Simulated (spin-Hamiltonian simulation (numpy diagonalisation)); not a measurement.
# A muon and two ¹⁹F nuclei

Without an applied field, a muon's spin precesses in the fields of nearby nuclear moments. The curve is computed for a muon at rest with two ¹⁹F nuclei on opposite sides at 1.15 and 1.46 Å, averaged over a powder.

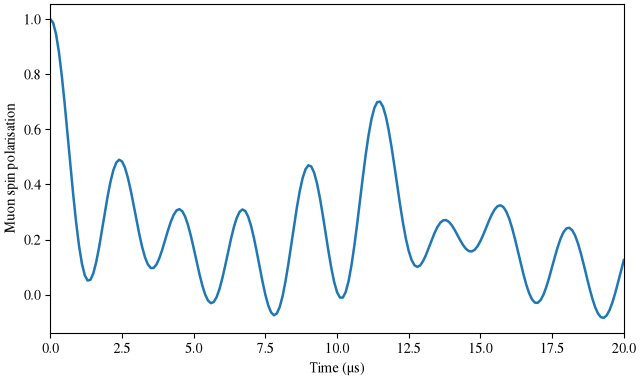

The polarisation first falls to 0.05 at 1.3 µs. The beat pattern contains several frequencies, the strongest near 0.44 and 0.08 MHz. They scale with the dipolar frequency (μ₀/4π) h γ_μ γ_n / r³, 0.240 MHz for the nearest ¹⁹F nucleus, and so with 1/r³: with all distances 1 % longer the oscillation would be about 3 % slower. For this arrangement of nuclei a share of 0.29 doesn't oscillate. The whole curve is multiplied by a slow Gaussian damping (0.062 µs⁻¹) that stands for all other nuclei, so it tends to zero at long times.
